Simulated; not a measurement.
**Run report: SbMo2, single-point calculation**

The run: single-point calculation of SbMo2 (Fm-3m, 3 atoms in the cell). Method and program: DFT r2SCAN, scalar-relativistic, plane waves, PAW, no spin polarisation.

The structure was made by swapping elements on the sites of another compound; it need not be a known phase. It belongs to a series of runs on one base structure; here: fluorite type (Fm-3m, No. 225). Figures and captions count atoms from 1; the log counts them from 0 in places.

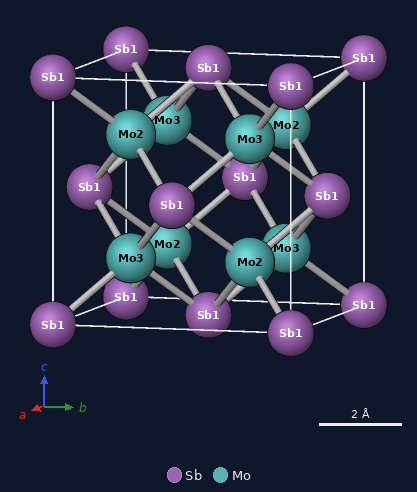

**Figure 1.** The input geometry (ball-and-stick view of the cell 4 times as large as that of the calculation, set on its symmetry axes, seen slightly off an axis; atoms are numbered from 1 in the order of the input). Near neighbours in the crystal (not all of them lie inside the picture): Sb has 8 Mo at 2.63 Å; Mo has 4 Sb at 2.63 Å.

The input
```yaml
crystal:
  lattice:
    - [0.0, 3.0386001698, 3.0386001698]
    - [3.0386001698, 0.0, 3.0386001698]
    - [3.0386001698, 3.0386001698, 0.0]
  atoms:
    - { symbol: Sb, position: [0.0, 0.0, 0.0] }
    - { symbol: Mo, position: [0.25, 0.25, 0.25] }
    - { symbol: Mo, position: [0.75, 0.75, 0.75] }
basis:
  ecutwfc: 500
kpoints:
  mp_grid: { grid: [6, 6, 6] }
hamiltonian:
  xc: r2scan
scf:
  occupations: { method: gaussian, width: 0.1 }
  lower_state_search: "off"
output:
  forces: true
  stress: true
  eigenvalues: true
```

Run as:
```bash
dft run input.yaml --threads 1 --pin off --max-ram 2560MiB --backend cpu --events-out ev --progress --plain --runs-dir out
```

The program's output
```
Engine: dft, aarch64-unknown-linux-gnu
Pseudopotentials: kind: paw
Pseudopotential: Sb, paw, valence charge 15, recommended cutoff 500 eV (meta_gga), Sb.paw
Pseudopotential: Mo, paw, valence charge 14, recommended cutoff 500 eV (meta_gga), Mo.paw
Functional definition: r2SCAN
  parameter k0 = 0.174
  parameter k1 = 0.065
  parameter a1 = 4.9479
  exchange = r2scan_x(k0 = k0, k1 = k1, a1 = a1)
  correlation = r2scan_c
Crystal: 3 atoms, lattice volume = 56.111 Å³
Basis set: ecut = 500 eV, 1411 PW (Γ), exchange–correlation on 128×128×128 points (64 copies of the dense FFT grid, shifted against one another)
Bands: 26, of which v1, the nominal top of the filled ones, is band 22 counted from 1 (21 counted from 0)
Symmetry: 48 space group operations
Space group: Fm-3m (ITA 225), of the structure as read, at distance tolerance 3.8e-5 Å
k-points: 16 of 216
Non-local potential: Sb, projectors of the file, l = 0: 2, l = 1: 2, l = 2: 2, l = 3: 2
Non-local potential: Mo, projectors of the file, l = 0: 3, l = 1: 2, l = 2: 2, l = 3: 1
PAW form: soft (Blöchl's): semilocal exchange-correlation on the pseudo side does not see the compensation charge
PAW frozen core: Sb, regenerated for the run's functional (the file was generated under x = pbe(κ = 0.804, μ = 0.2195149727645171), c = pbe(β = 0.06672455060314922))
PAW frozen core: Mo, regenerated for the run's functional (the file was generated under x = pbe(κ = 0.804, μ = 0.2195149727645171), c = pbe(β = 0.06672455060314922))
PAW one-centre angular grid: Sb, 590 points (default); XC on 160 Gauss nodes
PAW one-centre angular grid: Mo, 590 points (default); XC on 160 Gauss nodes
Initial density: superposition of atomic densities (neutral atoms: chi_scale 0, normalization atom), corrected by the library's trained network
Initial wavefunctions: pseudopotential atomic-orbital guess
Functional: x = r2scan, c = r2scan; τ floored in thin density (d = 2e-4 eV/Å³)
SCF iter   1: F=-16431.154863 eV  HF=-16431.141432 eV  |F-HF|=1.34e-2  |Δ(HF+E_count)|=         —  Δρ=8.03e-3  dr2=1.73e-2  dr2_τ=2.74e-2  ethr=1.77e-3  ⟨swp⟩=5.9  Hψ=1778  notcnv=0
preconditioner: auto → Kerker (q_TF=auto, 2.610 Å⁻¹)  [metal: Δε(μ)=0.092 eV  Ē_g=5.478 eV  σ=0.100 eV  W_gap=0.42  n_scr=14 (ndim 8)  ℏωp=20.4 eV  f_vac=0.000  D(μ)=5.38/eV (n_scr^D=64)]
SCF iter   2: F=-16431.159097 eV  HF=-16431.159256 eV  |F-HF|=1.59e-4  |Δ(HF+E_count)|=   1.78e-2  Δρ=4.52e-3  dr2=5.67e-3  dr2_τ=2.07e-4  ethr=4.03e-5  ⟨swp⟩=2.1  Hψ=771  notcnv=0  defer=1
SCF iter   3: F=-16431.159517 eV  HF=-16431.159555 eV  |F-HF|=3.84e-5  |Δ(HF+E_count)|=   3.00e-4  Δρ=9.59e-4  dr2=8.35e-4  dr2_τ=4.67e-5  ethr=1.32e-5  ⟨swp⟩=2.6  Hψ=777  notcnv=0  defer=1
SCF iter   4: F=-16431.159611 eV  HF=-16431.159639 eV  |F-HF|=2.85e-5  |Δ(HF+E_count)|=   8.42e-5  Δρ=3.83e-4  dr2=1.65e-4  dr2_τ=1.55e-6  ethr=1.94e-6  ⟨swp⟩=2.0  Hψ=552  notcnv=0  defer=1
SCF iter   5: F=-16431.159631 eV  HF=-16431.159634 eV  |F-HF|=2.56e-6  |Δ(HF+E_count)|=   5.88e-6  Δρ=1.05e-4  dr2=1.10e-5  dr2_τ=2.43e-7  ethr=3.84e-7  ⟨swp⟩=2.1  Hψ=620  notcnv=0  defer=1
SCF iter   6: F=-16431.159639 eV  HF=-16431.159638 eV  |F-HF|=8.24e-7  |Δ(HF+E_count)|=   4.20e-6  Δρ=4.24e-5  dr2=7.17e-7  dr2_τ=3.41e-8  ethr=2.55e-8  ⟨swp⟩=2.1  Hψ=558  notcnv=0  defer=1
SCF iter   7: F=-16431.159639 eV  HF=-16431.159639 eV  |F-HF|=3.21e-8  |Δ(HF+E_count)|=   9.82e-7  Δρ=8.06e-6  dr2=2.92e-8  dr2_τ=2.21e-9  ethr=2.33e-10  ⟨swp⟩=7.2  Hψ=1944  notcnv=0
SCF 1 converged in 7 iterations: F = -16431.159639 eV  dr2 = 2.92e-8
  greatest PAW one-centre occupation: 0.997 electrons in one spin orbital (limit 2), on the Mo atom at site 2 (counted from 0), in its partial waves of l = 0
SCF converged after 7 iterations
Free energy (F): -16431.159639 eV
Harris-Foulkes:  -16431.159639 eV  (|F-HF|=3.21e-8)
Internal energy: -16431.132780 eV  (E = F + TS)
E sigma→0 (E₀):  -16431.146209 eV
Entropy (-TS):   -0.026859 eV (-8.953 meV/atom)
Fermi energy:    17.200437 eV
--- Per-component energies (eV) ---
  E_band       = -307.167825
  E_kinetic    = 1097.681594
  E_local      = -3324.698162  (includes V_loc(G=0)·N_el)
  E_nonlocal   = 657.590556
  E_hartree    = 1322.311671
  E_xc         = -485.558569
  E_vxc        = -617.168689  (∫ρ·V_xc dr)
  E_paw        = -11042.947919  (= ΣΔE_a)
  E_vpaw       = -806.299563  (= ΣTr[D̂ρ^β])
  E_aug_tail   = 0.000008  (compensation charges beyond the density's cutoff)
  E_vtau       = 41.100826  (kinetic-family band-sum trace: ∫τ·v_τ [+ j·A + Jᵃ·Aᵃ] dr)
  E_ewald      = -4655.575588
  E_core_change = 0.063630  (= ΣΔE_core)
  E_smearing   = -0.026859  (= −TS)
  E_closure    = 0.000000  (closes the sum)
  Σ components = -16431.159639   (vs F -16431.159639, Δ=0.00e0)
--- Forces (eV/Å), atoms counted from 1 ---
  atom   1  Sb    -0.00000000     0.00000000     0.00000000
  atom   2  Mo    -0.00000000     0.00000000     0.00000000
  atom   3  Mo    -0.00000000     0.00000000    -0.00000000
  max |Σ_I F_I| component: 4.63e-17 eV/Å
--- Stress (GPa, compression-positive) ---
       14.464028      -0.000000      -0.000000
       -0.000000      14.464028       0.000000
       -0.000000       0.000000      14.464028
  P = ⅓ Tr σ = 14.4640 GPa (144.640 kbar)
--- Band table (eV; the first three rows and the last of 16) ---
  k-point 0: bands = ["-45.5212", "-45.4089", "-19.0986", "-19.0986", "-19.0986", "-18.7428", "-18.7428", "-18.7428", "-12.6083", "-12.6083", "-12.6083", "-12.5930", "-12.5930", "4.9019", "11.8356", "11.8356", "11.8356", "13.8453", "13.8453", "18.7500", "18.7500", "18.7500", "19.6359", "20.4107", "20.4107", "23.0964"]
  k-point 1: bands = ["-45.5134", "-45.4163", "-19.0752", "-19.0752", "-19.0699", "-18.7763", "-18.7674", "-18.7674", "-12.6233", "-12.6131", "-12.6131", "-12.5911", "-12.5911", "5.1770", "11.7050", "12.0410", "12.0410", "14.0911", "14.0911", "18.0312", "18.3329", "18.3329", "19.3044", "19.3044", "20.4631", "20.9574"]
  k-point 2: bands = ["-45.4924", "-45.4366", "-19.0116", "-19.0116", "-19.0038", "-18.8511", "-18.8335", "-18.8335", "-12.6545", "-12.6237", "-12.6237", "-12.5862", "-12.5862", "5.7893", "11.5638", "12.5315", "12.5315", "14.8203", "14.8203", "16.8449", "17.3488", "17.3488", "17.6963", "17.6963", "18.3885", "22.3238"]
  k-point 15: bands = ["-45.4730", "-45.4548", "-19.1732", "-19.1320", "-19.0194", "-18.8239", "-18.7140", "-18.6770", "-12.6665", "-12.6493", "-12.6399", "-12.5855", "-12.5848", "6.4749", "11.3036", "12.7303", "13.8449", "14.6072", "14.8019", "15.2093", "16.9604", "17.0890", "17.5316", "17.6523", "18.3665", "20.5564"]
```

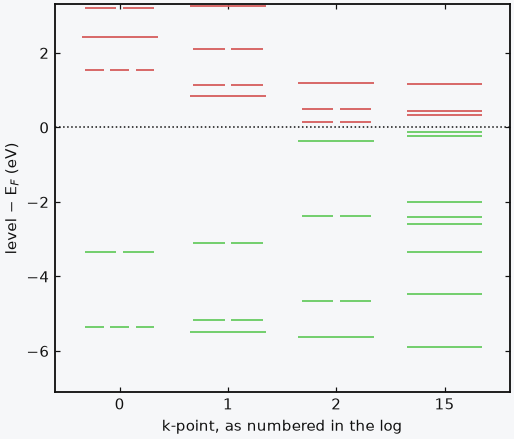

**Figure 2.** Kohn–Sham levels near the Fermi level (dotted) at the few k-points that the log prints; levels within 0.02 eV of each other stand side by side. The system is metallic on the full mesh.

Summary

| quantity | value |
| --- | --- |
| outcome | converged |
| space group (tolerance 0.01 Å) | Fm-3m (225) |
| electrons treated | 43 |
| free energy | −16431.1596 eV |
| Fermi energy | 17.200 eV |
| gap on the k-point mesh | none (metallic) |
| pressure | 14.46 GPa |
| largest force (length of the vector) | under 0.001 eV/Å |
| hardware | 1 thread of Arm Neoverse V1, 24 GiB of memory available, shared host |
| wall time | 4.5 s |
| peak memory | 0.46 GiB |

The cell is under a pressure of 14.5 GPa at this level, so it is not at its equilibrium volume.
